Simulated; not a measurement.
**Si2H5O (charge −1): geometry relaxation**

The run: geometry relaxation of Si2H5O, charge −1. Method and program: PBE0/def2-SVP, RKS.

The geometry comes from this level: PBE0-D4/def2-TZVP. Figures and captions count atoms from 1; the log counts them from 0 in places.

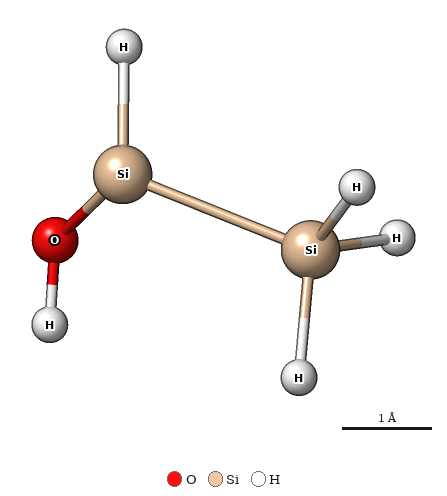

Fig. 1: The input geometry (ball-and-stick view, seen at a tilt). Bond lengths as drawn: H–O 0.96 Å, H–Si 1.49 Å, O–Si 1.66 Å and Si–Si 2.34 Å.

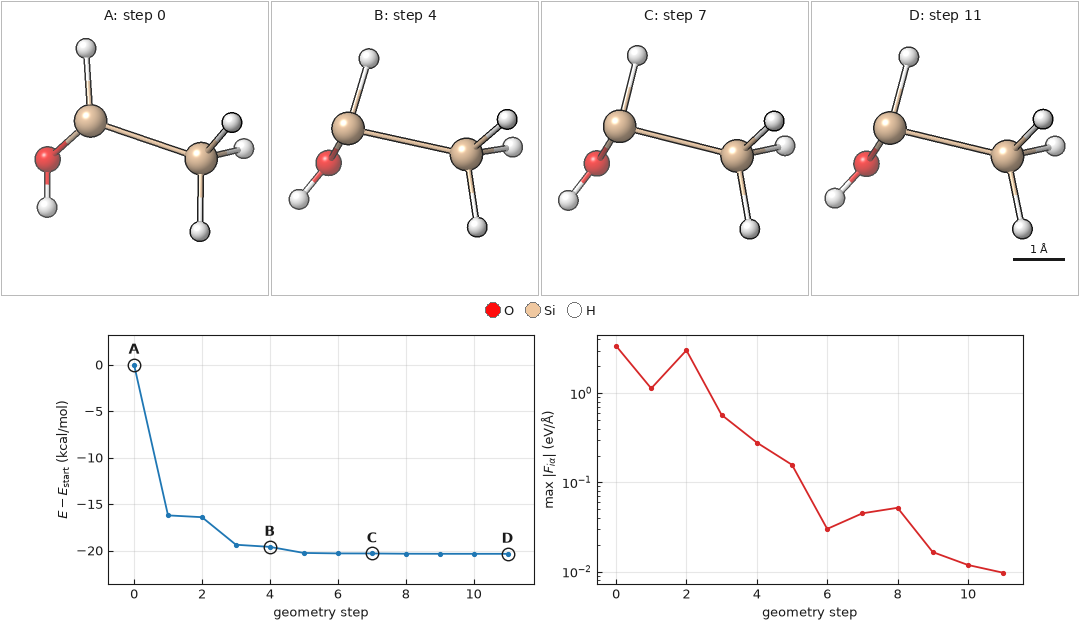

Fig. 2: Frames of the relaxation (ball-and-stick view, seen at a tilt) above the curves, on which the letters mark them (the first geometry is step 0 here and step 1 in the log).

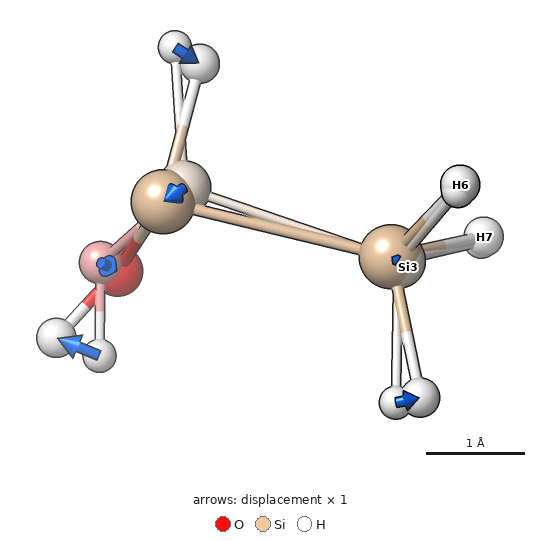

Fig. 3: Start (faint) and end (solid) with the displacements as blue arrows, at true length (ball-and-stick view, seen at a tilt). The two geometries are laid on each other by the best rigid fit. H4 moves most after the best rigid fit: 0.48 Å. By element the largest moves are H 0.48 Å, Si 0.29 Å, O 0.29 Å. Distances before and after: O1–Si2 1.657 → 1.765 Å, Si2–Si3 2.344 → 2.414 Å, Si2–H5 1.490 → 1.549 Å, Si3–H6 1.488 → 1.522 Å. Among the angles that change: Si3–Si2–H5 113.1° → 89.5°, O1–Si2–Si3 114.2° → 101.3°, Si2–O1–H4 116.9° → 104.7°. The energy falls by 20.3 kcal/mol in 11 geometry steps. Largest force component: 3.4 eV/Å at the start, 0.0097 eV/Å at the end. (Atoms are counted from 1 in the order of the input.)

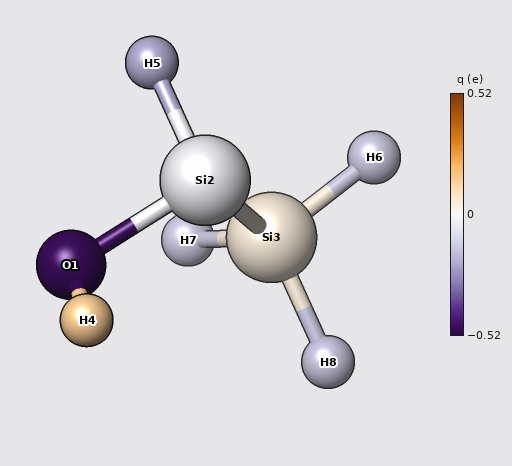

Fig. 4: Mulliken charges, as the colour of each atom (ball-and-stick view, seen at a tilt; atoms are numbered from 1 in the order of the input). By element: O −0.50, Si −0.03 to +0.05 and H −0.21 to +0.14 e.

The input that produced these results follows, with the program's output.

**Input**
```yaml
basis:
  gaussian:
    orbitals: def2-SVP
crystal:
  periodic: [false, false, false]
  atoms:
    - {symbol: O, position_ang: [-0.929000, 0.938400, -1.717100]}
    - {symbol: Si, position_ang: [0.090400, 1.134000, -0.425000]}
    - {symbol: Si, position_ang: [0.314200, -0.774200, 0.917600]}
    - {symbol: H, position_ang: [-1.805900, 0.598400, -1.530300]}
    - {symbol: H, position_ang: [1.378700, 1.582300, -1.024400]}
    - {symbol: H, position_ang: [1.190000, -0.426800, 2.069000]}
    - {symbol: H, position_ang: [0.883900, -1.960400, 0.216700]}
    - {symbol: H, position_ang: [-1.030200, -1.148700, 1.437600]}
total_charge: -1
hamiltonian:
  xc: {name: PBE0}
relax: {}
```

Launch command:
```bash
dft run in.yaml --threads 1 --pin off --max-ram 3480MiB --events-out events.jsonl --progress --plain --runs-dir runs
```

**Output**
```
The last accepted step is kept in runs//last_step.txt (removed where the run ends without a failure and the disk answers)
Functional definition: PBE0
  name "PBE0"
  parameter a = 0.25
  parameter kappa = 0.804
  parameter beta = 0.06672455060314922
  exchange = (1 - a)*pbe_x(kappa = kappa, mu = beta*pi^2/3) + a*exact_x
  correlation = pbe_c(beta = beta)
763 factors; integrals over basis functions are off by at most 3.2e-4 eV
mean field evaluation 1: about -17867.2308 eV, gradient 1.6e1 eV
mean field evaluation 2: about -17867.3457 eV, gradient 1.7e1 eV
mean field evaluation 4: about -17867.9350 eV, gradient 6.4e-1 eV
mean field evaluation 8: about -17867.9348 eV, gradient 9.0e-3 eV
mean field -17867.93484565 eV, -656.6344942566 hartree, gradient 2.7e-5 eV, S^2 0.000000; 0 other end points of the search recorded, 0 dependent functions left out
the calculation of the forces begins
reference -17867.93487340 eV, -656.6344952764 hartree; 21, 21 occupied and 54, 54 virtual orbitals, 763 factors
relax step   1: F+E_penalty+E_count = -17867.93484565 eV  Δ(F+E_penalty+E_count) = +0.000e0 eV  max|allowed force component| = 3.392e0 eV/Å  Δτ_max = 0.0000 Å  (23 SCF iters, accepted)
these checks for a lower state are left out or cut short: starts, cluster_reference, orbital_swaps, neighbouring_geometries, increment
763 factors; integrals over basis functions are off by at most 2.8e-4 eV
mean field evaluation 16: about -17868.6358 eV, gradient 4.5e-1 eV
mean field -17868.63780376 eV, -656.6603274904 hartree, gradient 1.6e-5 eV, S^2 0.000000; 0 other end points of the search recorded, 0 dependent functions left out
[... from here on the field's lines of each further geometry are left out, up to the last ...]
relax step   2: F+E_penalty+E_count = -17868.63780376 eV  Δ(F+E_penalty+E_count) = -7.030e-1 eV  max|allowed force component| = 1.131e0 eV/Å  Δτ_max = 0.1949 Å  (28 SCF iters, accepted)
relax step   3: F+E_penalty+E_count = -17868.64619623 eV  Δ(F+E_penalty+E_count) = -8.392e-3 eV  max|allowed force component| = 3.024e0 eV/Å  Δτ_max = 0.1970 Å  (28 SCF iters, accepted)
relax step   4: F+E_penalty+E_count = -17868.77479371 eV  Δ(F+E_penalty+E_count) = -1.286e-1 eV  max|allowed force component| = 5.708e-1 eV/Å  Δτ_max = 0.1993 Å  (26 SCF iters, accepted)
relax step   5: F+E_penalty+E_count = -17868.78475999 eV  Δ(F+E_penalty+E_count) = -9.966e-3 eV  max|allowed force component| = 2.795e-1 eV/Å  Δτ_max = 0.1998 Å  (28 SCF iters, accepted)
relax step   6: F+E_penalty+E_count = -17868.81312887 eV  Δ(F+E_penalty+E_count) = -2.837e-2 eV  max|allowed force component| = 1.574e-1 eV/Å  Δτ_max = 0.1035 Å  (24 SCF iters, accepted)
relax step   7: F+E_penalty+E_count = -17868.81526806 eV  Δ(F+E_penalty+E_count) = -2.139e-3 eV  max|allowed force component| = 3.009e-2 eV/Å  Δτ_max = 0.0215 Å  (23 SCF iters, accepted)
relax step   8: F+E_penalty+E_count = -17868.81550995 eV  Δ(F+E_penalty+E_count) = -2.419e-4 eV  max|allowed force component| = 4.502e-2 eV/Å  Δτ_max = 0.0211 Å  (23 SCF iters, accepted)
relax step   9: F+E_penalty+E_count = -17868.81672991 eV  Δ(F+E_penalty+E_count) = -1.220e-3 eV  max|allowed force component| = 5.191e-2 eV/Å  Δτ_max = 0.0545 Å  (23 SCF iters, accepted)
relax step  10: F+E_penalty+E_count = -17868.81707213 eV  Δ(F+E_penalty+E_count) = -3.422e-4 eV  max|allowed force component| = 1.655e-2 eV/Å  Δτ_max = 0.0151 Å  (23 SCF iters, accepted)
relax step  11: F+E_penalty+E_count = -17868.81716187 eV  Δ(F+E_penalty+E_count) = -8.974e-5 eV  max|allowed force component| = 1.186e-2 eV/Å  Δτ_max = 0.0148 Å  (23 SCF iters, accepted)
the calculation of the forces begins
reference -17868.81724978 eV, -656.6669220102 hartree; 21, 21 occupied and 54, 54 virtual orbitals, 763 factors
relax step  12: F+E_penalty+E_count = -17868.81722198 eV  Δ(F+E_penalty+E_count) = -6.011e-5 eV  max|allowed force component| = 9.712e-3 eV/Å  Δτ_max = 0.0105 Å  (24 SCF iters, accepted)
763 factors; integrals over basis functions are off by at most 3.4e-4 eV
mean field -17868.81722198 eV, -656.6669209885 hartree, gradient 1.8e-5 eV, S^2 0.000000; 1 other end points of the search recorded, 0 dependent functions left out
the calculation of the forces begins
reference -17868.81724978 eV, -656.6669220102 hartree; 21, 21 occupied and 54, 54 virtual orbitals, 763 factors
Total energy: -17868.81724978 eV, -656.6669220102 hartree
Atom 0 at    -0.931117     0.671095    -1.799441 Å, force    -0.005207     0.003554    -0.000479 eV/Å
Atom 1 at    -0.132011     1.319716    -0.365223 Å, force     0.004402    -0.009712     0.004887 eV/Å
Atom 2 at     0.325333    -0.700040     0.876129 Å, force    -0.005951     0.003149     0.006149 eV/Å
Atom 3 at    -1.823767     1.022698    -1.760913 Å, force     0.002868    -0.001225    -0.002792 eV/Å
Atom 4 at     1.329829     1.319054    -0.876487 Å, force     0.003189     0.006537    -0.005807 eV/Å
Atom 5 at     1.261027    -0.436699     2.047109 Å, force     0.002721     0.002234    -0.000150 eV/Å
Atom 6 at     0.942437    -1.942940     0.244723 Å, force     0.003366    -0.002074    -0.004380 eV/Å
Atom 7 at    -0.879632    -1.309885     1.578202 Å, force    -0.005388    -0.002463     0.002571 eV/Å
Dipole moment:    -0.318369    -0.132907    -0.117252 e Å
```

**Trajectory as extended XYZ (Å, eV, eV/Å), 12 frames, from step=1 to step=12**
```
8
Properties=species:S:1:pos:R:3:forces:R:3 step=1 energy=-17867.93485
O    -0.9290    0.9384   -1.7171   -1.1156  -0.9261  -2.5221
Si    0.0904    1.1340   -0.4250   -0.2631   2.0127   3.3916
Si    0.3142   -0.7742    0.9176    0.4308   0.8207  -1.6007
H    -1.8059    0.5984   -1.5303    0.1544   0.1773   0.2649
H     1.3787    1.5823   -1.0244    0.6694  -0.5744  -0.4714
H     1.1900   -0.4268    2.0690    0.1903  -0.1053   0.3348
H     0.8839   -1.9604    0.2167    0.1716  -1.1398   0.4149
H    -1.0302   -1.1487    1.4376   -0.2379  -0.2650   0.1880
8
Properties=species:S:1:pos:R:3:forces:R:3 step=2 energy=-17868.63780
O    -0.8994    0.8654   -1.7312   -0.5245  -0.5369  -1.1308
Si    0.0128    1.2949   -0.3470   -0.0592   1.0178   0.9421
Si    0.3350   -0.7345    0.8374    0.2054   0.1813  -0.3296
H    -1.8085    0.6190   -1.5331    0.2139   0.2067   0.1912
H     1.3813    1.5208   -1.0200    0.0563  -0.3447   0.0241
H     1.1867   -0.4418    2.0510    0.0577  -0.1373   0.1242
H     0.8851   -2.0304    0.2632    0.0269  -0.2658   0.1585
H    -1.0009   -1.1502    1.4237    0.0235  -0.1211   0.0201
8
Properties=species:S:1:pos:R:3:forces:R:3 step=3 energy=-17868.64620
O    -0.8571    0.6877   -1.7583   -3.0236   0.5023   0.5369
Si   -0.0703    1.4002   -0.3275    0.3381  -0.4539  -0.5611
Si    0.3671   -0.6941    0.8166   -0.1180   0.1231   0.3812
H    -1.8695    0.7969   -1.5916    2.8803  -0.2923  -0.4541
H     1.3550    1.4358   -0.9796   -0.1610   0.0925   0.2388
H     1.2057   -0.4885    2.0758    0.0114  -0.0788  -0.0219
H     0.9108   -2.0229    0.2828    0.0048   0.1738  -0.0937
H    -0.9496   -1.1722    1.4259    0.0680  -0.0668  -0.0261
8
Properties=species:S:1:pos:R:3:forces:R:3 step=4 energy=-17868.77479
O    -0.9456    0.7202   -1.7479    0.0252  -0.1748  -0.0299
Si   -0.0274    1.3459   -0.3719   -0.5708   0.3082  -0.0019
Si    0.3542   -0.6629    0.8995   -0.2436  -0.2248  -0.0131
H    -1.8720    0.9464   -1.6396    0.0471   0.0853   0.1586
H     1.3280    1.2601   -1.0447    0.4593  -0.0319  -0.0352
H     1.1774   -0.4946    2.1711   -0.0711   0.0471  -0.0226
H     1.0263   -1.8617    0.2626    0.0591  -0.1852  -0.0183
H    -0.9489   -1.3103    1.4151    0.2948   0.1761  -0.0377
8
Properties=species:S:1:pos:R:3:forces:R:3 step=5 energy=-17868.78476
O    -0.8970    0.6436   -1.7851    0.0001   0.0787   0.1229
Si   -0.1562    1.3652   -0.3452    0.2405  -0.2795  -0.1895
Si    0.3520   -0.6652    0.8675   -0.0620   0.0952   0.1944
H    -1.8090    0.9352   -1.7467   -0.1585  -0.0022  -0.0422
H     1.2978    1.3118   -0.8541    0.1532   0.2350  -0.0306
H     1.2924   -0.5150    2.0667   -0.0699   0.0551  -0.1106
H     0.9017   -1.9207    0.2094    0.0232   0.0101  -0.0872
H    -0.8896   -1.2118    1.5317   -0.1265  -0.1924   0.1429
8
Properties=species:S:1:pos:R:3:forces:R:3 step=6 energy=-17868.81313
O    -0.9228    0.6504   -1.7676   -0.0962   0.0863   0.0335
Si   -0.0922    1.3528   -0.3689   -0.0856  -0.0875  -0.0536
Si    0.3393   -0.6816    0.8697    0.0158   0.0664   0.0787
H    -1.8374    0.9441   -1.6971    0.1574  -0.0248   0.0166
H     1.3496    1.3596   -0.9299    0.0106  -0.0213   0.0049
H     1.2298   -0.4838    2.0928    0.0063  -0.0028  -0.0594
H     0.9310   -1.9298    0.2294    0.0337  -0.0109  -0.0147
H    -0.9052   -1.2686    1.5158   -0.0421  -0.0055  -0.0059
8
Properties=species:S:1:pos:R:3:forces:R:3 step=7 energy=-17868.81527
O    -0.9222    0.6676   -1.7776   -0.0025  -0.0155  -0.0186
Si   -0.0991    1.3450   -0.3694   -0.0076  -0.0019   0.0009
Si    0.3355   -0.6828    0.8739    0.0149   0.0241   0.0169
H    -1.8369    0.9479   -1.6959    0.0042   0.0192   0.0111
H     1.3461    1.3396   -0.9228    0.0059  -0.0023   0.0113
H     1.2366   -0.4765    2.0861   -0.0155   0.0076  -0.0301
H     0.9421   -1.9244    0.2321    0.0039  -0.0151  -0.0008
H    -0.9100   -1.2734    1.5176   -0.0035  -0.0161   0.0094
8
Properties=species:S:1:pos:R:3:forces:R:3 step=8 energy=-17868.81551
O    -0.9214    0.6759   -1.7843    0.0011  -0.0015  -0.0187
Si   -0.1034    1.3409   -0.3668   -0.0313  -0.0338  -0.0128
Si    0.3303   -0.6921    0.8687    0.0260   0.0450   0.0112
H    -1.8352    0.9594   -1.7054   -0.0022   0.0214   0.0094
H     1.3432    1.3426   -0.9150    0.0147  -0.0087   0.0115
H     1.2365   -0.4649    2.0685    0.0224   0.0143   0.0219
H     0.9460   -1.9383    0.2437   -0.0132  -0.0129  -0.0156
H    -0.9040   -1.2804    1.5346   -0.0174  -0.0238  -0.0068
8
Properties=species:S:1:pos:R:3:forces:R:3 step=9 energy=-17868.81673
O    -0.9267    0.6854   -1.8031    0.0033  -0.0129   0.0143
Si   -0.1226    1.3224   -0.3650   -0.0519   0.0212  -0.0105
Si    0.3292   -0.6989    0.8747    0.0004  -0.0244  -0.0025
H    -1.8332    0.9975   -1.7442    0.0320   0.0097   0.0149
H     1.3337    1.3266   -0.8844    0.0226  -0.0011  -0.0157
H     1.2576   -0.4415    2.0543   -0.0101  -0.0020  -0.0164
H     0.9410   -1.9481    0.2471    0.0030   0.0118   0.0079
H    -0.8870   -1.3004    1.5647    0.0008  -0.0024   0.0080
8
Properties=species:S:1:pos:R:3:forces:R:3 step=10 energy=-17868.81707
O    -0.9260    0.6805   -1.8029   -0.0030  -0.0054   0.0064
Si   -0.1290    1.3209   -0.3633   -0.0165   0.0023  -0.0136
Si    0.3262   -0.7008    0.8749    0.0110  -0.0136   0.0013
H    -1.8276    1.0075   -1.7540    0.0125   0.0065   0.0062
H     1.3306    1.3259   -0.8782    0.0096   0.0028  -0.0033
H     1.2623   -0.4377    2.0468   -0.0102  -0.0042  -0.0092
H     0.9391   -1.9491    0.2463   -0.0030   0.0155   0.0054
H    -0.8835   -1.3042    1.5746   -0.0005  -0.0038   0.0066
8
Properties=species:S:1:pos:R:3:forces:R:3 step=11 energy=-17868.81716
O    -0.9324    0.6745   -1.7981    0.0000  -0.0071  -0.0034
Si   -0.1265    1.3196   -0.3663   -0.0119   0.0075   0.0030
Si    0.3240   -0.7001    0.8775    0.0053  -0.0047  -0.0086
H    -1.8261    1.0223   -1.7538   -0.0025   0.0041   0.0001
H     1.3322    1.3148   -0.8857    0.0054  -0.0010   0.0044
H     1.2547   -0.4346    2.0517    0.0019  -0.0007   0.0036
H     0.9492   -1.9389    0.2451   -0.0040  -0.0044   0.0060
H    -0.8830   -1.3145    1.5736    0.0057   0.0063  -0.0051
8
Properties=species:S:1:pos:R:3:forces:R:3 step=12 energy=-17868.81722
O    -0.9311    0.6711   -1.7994   -0.0052   0.0036  -0.0005
Si   -0.1320    1.3197   -0.3652    0.0044  -0.0097   0.0049
Si    0.3253   -0.7000    0.8761   -0.0060   0.0031   0.0061
H    -1.8238    1.0227   -1.7609    0.0029  -0.0012  -0.0028
H     1.3298    1.3191   -0.8765    0.0032   0.0065  -0.0058
H     1.2610   -0.4367    2.0471    0.0027   0.0022  -0.0001
H     0.9424   -1.9429    0.2447    0.0034  -0.0021  -0.0044
H    -0.8796   -1.3099    1.5782   -0.0054  -0.0025   0.0026
```

**Key numbers**

```json
{"quantity": "outcome", "value": "converged"}
{"quantity": "total energy", "value": "−656.666922 hartree"}
{"quantity": "basis functions", "value": "75"}
{"quantity": "largest force", "value": "0.012 eV/Å"}
{"quantity": "SCF solution under orbital rotations", "value": "stable"}
{"quantity": "hardware", "value": "1 thread of Arm Neoverse V1, 24 GiB of memory available, shared host"}
{"quantity": "wall time", "value": "28 s"}
{"quantity": "peak memory", "value": "0.14 GiB"}
```
